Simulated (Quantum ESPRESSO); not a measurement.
# 1T-SnS2, 1 layer, rectangular cell: a series in strain along the first axis, part 3 of 7

Wanted: a table for 1T-SnS2, 1 layer, rectangular cell against strain along the first axis, and what can be fitted to it.

Quantum ESPRESSO 7.5; plane-wave DFT, PBE, GBRV ultrasoft pseudopotentials.

So far. Step 2 (Relaxing cell and ions of the reference):  The last row is no step: it is a fresh SCF in the final cell with a new plane-wave basis, +9 meV from the row before. Step 3 (Relaxing the ions, -4 %): The relaxation lowers the energy by 3 meV an atom.

## Step 4: Ground state, -4 %

The self-consistent run of this member.

The input, m0.scf.in:

```
&control
  prefix = 'm0.scf'
  outdir = './out'
  pseudo_dir = './pseudo'
  calculation = 'scf'
  tprnfor = .true.
/
&system
  ibrav = 0
  nat = 6
  ntyp = 2
  ecutwfc = 40
  ecutrho = 200
  occupations = 'smearing'
  smearing = 'fd'
  degauss = 0.002
  nbnd = 30
/
&electrons
  conv_thr = 1e-09
  mixing_beta = 0.4
  electron_maxstep = 120
  mixing_mode = 'plain'
/
ATOMIC_SPECIES
  S   32.0600  s_pbe_v1.4.uspp.F.UPF
  Sn  118.7100  sn_pbe_v1.4.uspp.F.UPF
CELL_PARAMETERS angstrom
  3.53191386336000 0.00000000000000 0.00000000000000
  0.00000000000000 6.37218144800000 0.00000000000000
  0.00000000000000 0.00000000000000 16.81516684300000
ATOMIC_POSITIONS crystal
  S   0.500000000000 0.167795985200 0.410114308800
  S   0.000000000100 0.667795998000 0.410114330300
  Sn  0.000000000000 0.000000000000 0.500000000000
  Sn  0.500000000000 0.500000000000 0.500000000000
  S   0.000000000000 0.332204002000 0.589885669700
  S   0.500000000000 0.832204014800 0.589885691200
K_POINTS automatic
  8 4 1 0 0 0
```

Command:

```
OMP_NUM_THREADS=1 mpirun -n 4 pw.x -nk 2 -in m0.scf.in > m0.scf.out
```

Log:

```text
[banner, memory and clock lines left out]
Program PWSCF v.7.5 starts
[citation notice left out]

[...]
Message from routine setup:
[...]
bravais-lattice index     =            0
     lattice parameter (alat)  =       6.6743  a.u.
     unit-cell volume          =    2553.8537 (a.u.)^3
     number of atoms/cell      =            6
     number of atomic types    =            2
     number of electrons       =        52.00
     number of Kohn-Sham states=           30
     kinetic-energy cutoff     =      40.0000  Ry
     charge density cutoff     =     200.0000  Ry
     scf convergence threshold =      1.0E-09
     mixing beta               =       0.4000
     number of iterations used =            8  plain     mixing
     Exchange-correlation=  SLA  PW   PBX  PBC
                           (   1   4   3   4   0   0   0)

[...]
PseudoPot. # 1 for S  read from file:
     ./pseudo/s_pbe_v1.4.uspp.F.UPF
     Pseudo is Ultrasoft + core correction, Zval =  6.0
     Generated by new atomic code, or converted to UPF format
     Using radial grid of  907 points,  6 beta functions with:
                l(1) =   0
                l(2) =   0
                l(3) =   1
                l(4) =   1
                l(5) =   2
                l(6) =   2
     Q(r) pseudized with  8 coefficients,  rinner =    1.300   1.300   1.300
                                                       1.300   1.300

     PseudoPot. # 2 for Sn read from file:
     ./pseudo/sn_pbe_v1.4.uspp.F.UPF
     Pseudo is Ultrasoft + core correction, Zval = 14.0
     Generated by new atomic code, or converted to UPF format
     Using radial grid of  891 points,  6 beta functions with:
                l(1) =   0
                l(2) =   0
                l(3) =   1
                l(4) =   1
                l(5) =   2
                l(6) =   2
     Q(r) pseudized with  8 coefficients,  rinner =    1.350   1.350   1.350
                                                       1.350   1.350

     atomic species   valence    mass     pseudopotential
     S                 6.00    32.06000     S ( 1.00)
     Sn               14.00   118.71000     Sn( 1.00)

      4 Sym. Ops., with inversion, found

[...]
number of k points=    15  Fermi-Dirac smearing, width (Ry)=  0.0020
[...]
Dense  grid:   121807 G-vectors     FFT dimensions: (  32,  60, 144)

     Smooth grid:    87357 G-vectors     FFT dimensions: (  27,  50, 128)

     Initial potential from superposition of free atoms

     starting charge      49.9998, renormalised to      52.0000

     negative rho (up, down):  2.788E-04 0.000E+00
     Starting wfcs are   34 randomized atomic wfcs

     per-process dynamical memory:    70.2 Mb

     Self-consistent Calculation

     iteration #  1     ecut=    40.00 Ry     beta= 0.40
     Davidson diagonalization with overlap
     ethr =  1.00E-02,  avg # of iterations =  3.0

     negative rho (up, down):  8.769E-06 0.000E+00

     total energy              =    -414.79772378 Ry
     estimated scf accuracy    <       1.06138319 Ry

     iteration #  2     ecut=    40.00 Ry     beta= 0.40
[...]
negative rho (up, down):  6.616E-07 0.000E+00

[...]
total energy              =    -415.00149105 Ry
     estimated scf accuracy    <       0.17167741 Ry

     iteration #  3     ecut=    40.00 Ry     beta= 0.40
[...]
negative rho (up, down):  1.411E-06 0.000E+00

[...]
total energy              =    -415.02127359 Ry
     estimated scf accuracy    <       0.01903153 Ry

     iteration #  4     ecut=    40.00 Ry     beta= 0.40
[...]
negative rho (up, down):  3.492E-05 0.000E+00

[...]
total energy              =    -415.02407990 Ry
     estimated scf accuracy    <       0.00483113 Ry

     iteration #  5     ecut=    40.00 Ry     beta= 0.40
[...]
negative rho (up, down):  4.751E-05 0.000E+00

[...]
total energy              =    -415.02490723 Ry
     estimated scf accuracy    <       0.00324714 Ry

     iteration #  6     ecut=    40.00 Ry     beta= 0.40
[...]
negative rho (up, down):  5.923E-05 0.000E+00

[...]
total energy              =    -415.02531387 Ry
     estimated scf accuracy    <       0.00013189 Ry

[...]
iteration # 12     ecut=    40.00 Ry     beta= 0.40
[...]
negative rho (up, down):  7.017E-05 0.000E+00

[...]
total energy              =    -415.02541399 Ry
     estimated scf accuracy    <       0.00000010 Ry

     iteration # 13     ecut=    40.00 Ry     beta= 0.40
[...]
negative rho (up, down):  7.044E-05 0.000E+00

[...]
total energy              =    -415.02541399 Ry
     estimated scf accuracy    <       0.00000001 Ry

     iteration # 14     ecut=    40.00 Ry     beta= 0.40
[...]
negative rho (up, down):  7.061E-05 0.000E+00

[...]
total energy              =    -415.02541400 Ry
     estimated scf accuracy    <          5.6E-09 Ry

     iteration # 15     ecut=    40.00 Ry     beta= 0.40
[...]
negative rho (up, down):  7.086E-05 0.000E+00

[...]
End of self-consistent calculation

          k = 0.0000 0.0000 0.0000 ( 10911 PWs)   bands (ev):

   -22.8931 -22.8236 -22.7991 -22.7721 -22.7609 -22.7566 -22.7358 -22.7254
   -22.7103 -22.6965 -15.5796 -13.8428 -13.7177 -13.1933  -8.8026  -7.1274
    -6.4683  -4.2669  -3.8674  -3.0971  -2.6383  -2.4462  -2.2370  -2.0974
    -2.0504  -1.8640  -0.2314   0.6300   2.0003   3.0743

          k = 0.0000 0.1386 0.0000 ( 10936 PWs)   bands (ev):

   -22.8817 -22.8321 -22.7893 -22.7666 -22.7613 -22.7485 -22.7363 -22.7333
   -22.7192 -22.7051 -15.4077 -14.2117 -13.7173 -13.1577  -8.3490  -7.1603
    -6.0806  -4.2972  -3.6979  -3.6589  -2.9924  -2.6871  -2.6255  -2.6249
    -1.9941  -1.7943   0.0625   1.1080   2.9054   3.1607

[...]
the Fermi energy is    -1.1461 ev

!    total energy              =    -415.02541400 Ry
     estimated scf accuracy    <          4.0E-10 Ry
     smearing contrib. (-TS)   =      -0.00000000 Ry
     internal energy E=F+TS    =    -415.02541400 Ry

     The total energy is F=E-TS. E is the sum of the following terms:
     one-electron contribution =   -1411.43316831 Ry
     hartree contribution      =     719.87040489 Ry
     xc contribution           =    -119.96065726 Ry
     ewald contribution        =     396.49800668 Ry

     convergence has been achieved in  15 iterations

     negative rho (up, down):  7.086E-05 0.000E+00

     Forces acting on atoms (cartesian axes, Ry/au):

     atom    1 type  1   force =     0.00000000    0.00016075    0.00014990
     atom    2 type  1   force =     0.00000000    0.00016040    0.00014970
     atom    3 type  2   force =     0.00000000    0.00000000    0.00000000
     atom    4 type  2   force =     0.00000000    0.00000000    0.00000000
     atom    5 type  1   force =    -0.00000000   -0.00016040   -0.00014970
     atom    6 type  1   force =     0.00000000   -0.00016075   -0.00014990

     Total force =     0.000439     Total SCF correction =     0.000061
     SCF correction compared to forces is large: reduce conv_thr to get better values

[...]
```

Wall time 54 s (4 MPI ranks of Arm Neoverse V1, shared host); peak memory 0.75 GiB; 3.6 min of CPU time.

Read from the output:

```
free energy                          : -5646.7084 eV
Fermi energy                         : -1.146 eV
valence top, on the run's zero       : -1.794 eV
conduction bottom, on the run's zero : -0.5250 eV
gap by band count                    : 1.269 eV
```

## Step 5: Potential by pp.x, -4 %

plot_num = 11 writes the bare and Hartree potential, from which vacuum levels or, in a crystal, the mean potential are read.

The input, m0.pot.in:

```
&inputpp
  prefix = 'm0.scf'
  outdir = './out'
  filplot = 'm0.pot.dat'
  plot_num = 11
/
```

Command:

```
OMP_NUM_THREADS=1 mpirun -n 4 pp.x -in m0.pot.in > m0.pot.out
```

Log:

```text
[banner, memory and clock lines left out]
Program POST-PROC v.7.5 starts

          URL

     ./out/m0.scf.save/

     IMPORTANT: XC functional enforced from input :
     Exchange-correlation= PBE
                           (   1   4   3   4   0   0   0)
     Any further DFT definition will be discarded
     Please, verify this is what you really want

     negative rho (up, down):  7.086E-05 0.000E+00

     Calling punch_plot, plot_num =  11
     Writing data to file  m0.pot.dat
     Message from routine chdens:
     namelist plot not found or invalid, exiting
```

Elapsed: 1.2 s, on 4 MPI ranks; peak memory 0.13 GiB.

This step gave:

| Quantity | Value |
| --- | --- |
| slope of the potential above | 7.17e-5 eV/Å |
| upper vacuum line continued to the top atoms, over the valence top | 6.485 eV |
| slope of the potential below | -5.22e-5 eV/Å |
| lower vacuum line continued to the bottom atoms, over the valence top | 6.485 eV |
| vacuum level at the upper face over the valence top of the mesh | 6.485 eV |
| vacuum level at the lower face over the valence top of the mesh | 6.485 eV |

Electrostatic potential energy of an electron; zero at the highest filled level of the SCF mesh. The potential energy, planar mean by z:

```tsv
z (Å)	potential energy, planar mean (eV)
0	6.49
2	6.49
4	6.48
6	4.01
8	-9.46
10	-8.52
12	6.43
14	6.49
16	6.49
```

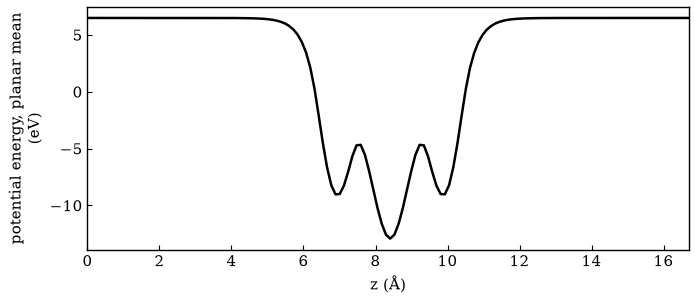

Potential energy, planar mean, plotted against z.

(Part 3 of 7 ends here.)

[Logs are printed without paths, hosts, clocks, repeated set-up lines and the standing remarks that a program may print on its own settings, such as how far it seeks lower states.]

[Hosts, paths, dates, database ids (printed as entryN), source tags and the programs' standing remarks are cut or masked in the printed files.]

[Maps of the electrostatic potential energy from the unnamed code leave out the sawtooth potential of an applied field or a dipole correction, so their vacuum need not be flat; planar profiles and work functions include it.]
